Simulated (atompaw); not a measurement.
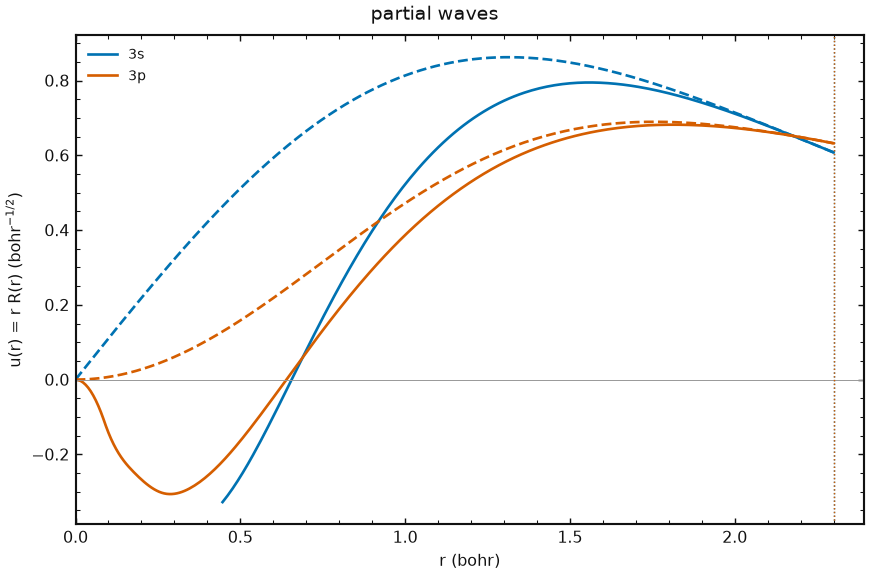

Figure 1. Partial waves u(r) = r R(r), all-electron (solid) and pseudo (dashed). Dotted lines mark the matching radii. The innermost oscillations of some all-electron curves aren't drawn. Pseudo-waves: 3s has no node; 3p has no node.

**Run report: P, pseudopotential generation**

Phosphorus (P, Z = 15), core [Ne], reference valence 3s1.5 3p3.5, valence charge 5. Computed at this level: PAW (atompaw) potential, LDA (PW92), scalar-relativistic, made with atompaw 4.2.0.5.

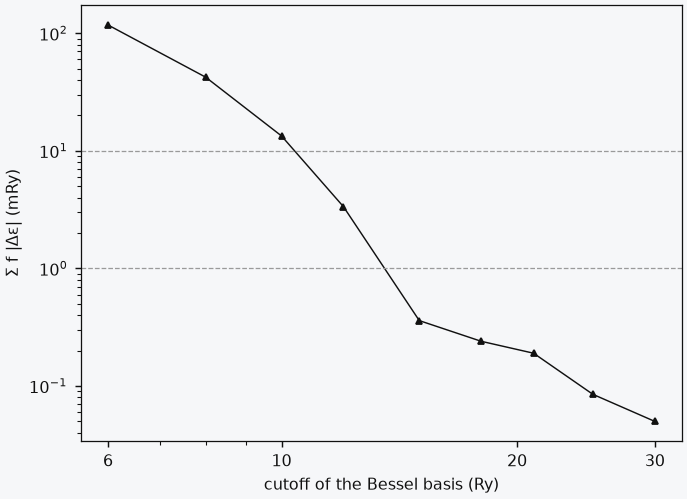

Figure 2. The pseudo-atom Hamiltonian at the reference potential is diagonalised in spherical Bessel functions (20 bohr box) up to the cutoff. Curve: occupation-weighted sum of the valence levels' distances from their values at 400 Ry.

- Error at 18 Ry: about 0.24 mRy.
- Cutoffs for 10 and 1 mRy in the occupation-weighted sum of levels: 12 Ry and 15 Ry, on the ladder of cutoffs that was run.

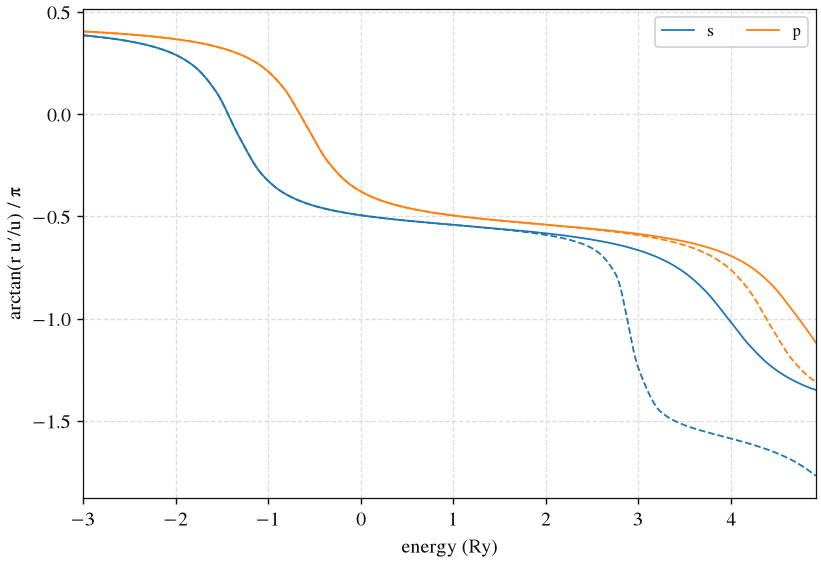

Figure 3. Unwrapped phase arctan(r u′/u) in units of π against energy, all-electron (solid) and pseudo (dashed); the pseudo phase is matched to the all-electron one at the reference energy. Here u = r R(r).

- Ghost states: Going away from the reference energies, the phases part by more than π/2 in: s at about 3.0 Ry (above its reference energy, pseudo phase lower). Such a step is either a state that only one of the two atoms has or an ordinary level shifted in energy. The separate test gives: no ghost state below the valence levels in the s, p, d, f channels.
- Range over which the phases agree within 0.05 rad: s: up to about 2.2 Ry; p: up to about 3.4 Ry.
- First channel to depart above its reference energy: the s channel: its phase error passes 0.05 rad 3.3 Ry above its reference energy, against 3.9 Ry for p.
- Poles, where the radial function vanishes at the test radius: s: all-electron at 0.1 Ry, pseudo at 0.1 and 3.4 Ry; p: all-electron at 1.1 Ry, pseudo at 1.1 Ry.

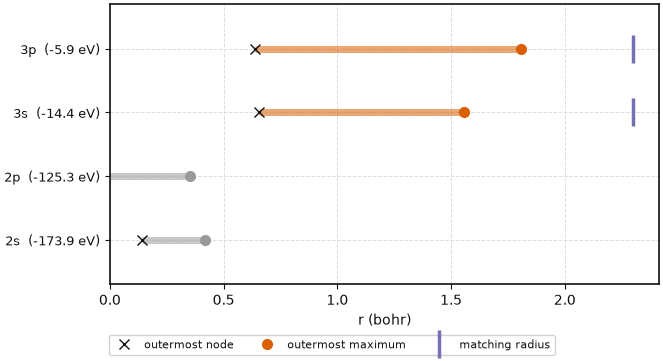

Figure 4. Outer shells of the all-electron reference atom: each bar runs from the outermost node (or the nucleus) to the outermost maximum of u(r); the tick is the radius chosen for the pseudo-wave. Shells without a tick have no pseudo-wave of their own. Levels, nodes and maxima are from ld1.x, scalar-relativistic.

- Radii against the shells: 3s: 2.30 bohr, outside the maximum; 3p: 2.30 bohr, outside the maximum.

These pictures come from the run below.

## The input
```
P 15
LDA-PW scalarrelativistic loggrid 1500 logderivrange -3 5 201
3 3 0 0 0 0
3 0 1.5
3 1 3.5
0 0 0
c
c
v
c
v
1
2.30 1.90 1.80 1.70
y
-0.1
n
y
-0.1
n
custom rrkj gramschmidtortho sinc
2 0.5 troulliermartins
2.30
1.45
2.30
2.30
```

The lines that ask for output files, and the closing END, are left off the end of the input.

Run as:
```bash
atompaw < P.input > P.log
```

## Log
```
 Completed calculations for P (AE)

 Exchange-correlation type: LDA, Perdew-Wang correlation

 Radial integration grid is logarithmic
 r0 =   5.3031253E-04 h =   7.9546880E-03   n =      1500 rmax =   8.0000000E+01

 Scalar relativistic calculation

 AEatom converged in  28 iterations
   nz     =  15.00
   delta  =       2.758478769692E-17

 All Electron Orbital energies:
  n  l      occupancy      energy
  1  0      2.0000000E+00 -1.5264422E+02
  2  0      2.0000000E+00 -1.2781532E+01
  3  0      1.5000000E+00 -1.0567958E+00
  2  1      6.0000000E+00 -9.2067262E+00
  3  1      3.5000000E+00 -4.3218444E-01

 Total energy
   Total                    :     -681.26620744574927

 ---
 Completed calculations for P (SC)

 Exchange-correlation type: LDA, Perdew-Wang correlation

 Radial integration grid is logarithmic
 r0 =   5.3031253E-04 h =   7.9546880E-03   n =      1500 rmax =   8.0000000E+01

 Scalar relativistic calculation

 SCatom converged in   1 iterations
   nz     =  15.00
   delta  =       7.536999696335E-18

 Valence Electron Orbital energies:
  n  l      occupancy      energy
   3  0      1.5000000E+00 -1.0567958E+00
   3  1      3.5000000E+00 -4.3218444E-01

 Total energy
   Total                    :     -681.26620744628633
   Valence                  :      -52.51596139657033

 PAW parameters:
       lmax =            1
         rc =    2.3025383112687638
        irc =         1054
   rc_shape =    1.9022761960382668
    rc_vloc =    1.8135920031393558
    rc_core =    1.7017424446380727
   Vloc: Norm-conserving Troullier-Martins with l= 2;e=   5.0000E-01
   Projector type: RRKJ pseudization + Gram-Schmidt ortho.
   Sinc^2 compensation charge shape zeroed at   1.9023E+00

 Number of basis functions     4
 No.   n  nodes  l      Energy         Cp coeff         Occ
  1    3    2    0   -0.1056796E+01  0.1000000E+01  0.1500000E+01
  2  999    3    0   -0.1000000E+00 -0.1591319E-01  0.0000000E+00
  3    3    1    1   -0.4321844E+00  0.1000000E+01  0.3500000E+01
  4  999    2    1   -0.1000000E+00  0.1690998E-02  0.0000000E+00

 Eigenvalues of overlap operator (in the basis of projectors):
    1        3.24603932E-02
    2        1.05731286E-01
    3        6.39701609E+00
    4        7.41939346E+00

 Orbital leakage outside PAW augmentation regions
   orb  is_core?  %out_of_sphere
   1 0    T           0.00
   2 0    T           0.00
   3 0    F          24.77
   2 1    T           0.00
   3 1    F          44.51

 Summary of PAW energies
   Total valence energy     :    -52.51597248469286
   Smooth energy            :      6.46451326843073
   One center               :    -58.98048575312359
   Smooth kinetic           :      5.57624154130057
   Vloc energy              :     -2.96841254486039
   Smooth exch-corr         :     -3.69957225674412
   One-center xc            :    -39.93224585530810
```

## Results in brief

- outcome: generated
- cutoffs needed: 12 Ry and 15 Ry (the cutoffs, on a coarse ladder, from which the occupation-weighted sum of valence levels, in a spherical-Bessel basis at the reference potential, stays within 10 and 1 mRy of its value at 400 Ry); ghost states and empty shells don't enter this sum
- ghost test: no ghost state below the valence levels in the s, p, d, f channels (spherical-Bessel basis up to 400 Ry, 20 bohr box)
- lowest eigenvalue of the overlap operator S in a Bessel basis (separate test): 0.22 (s channel)
- overlap eigenvalues printed by atompaw (projector basis): 0.0325, 0.106, 6.4, 7.42
- share of each valence orbital outside the PAW sphere: 3s 25 %, 3p 45 %
- range over which the phases arctan(r u′/u) at the test radius agree within 0.05 rad (a looser test near the poles than one of phase shifts): s: up to about 2.2 Ry; p: up to about 3.4 Ry
- valence energy, all-electron and PAW: −52.5160 and −52.5160 Ry
- hardware: 1 CPU thread, shared host
- wall time: 0.98 s
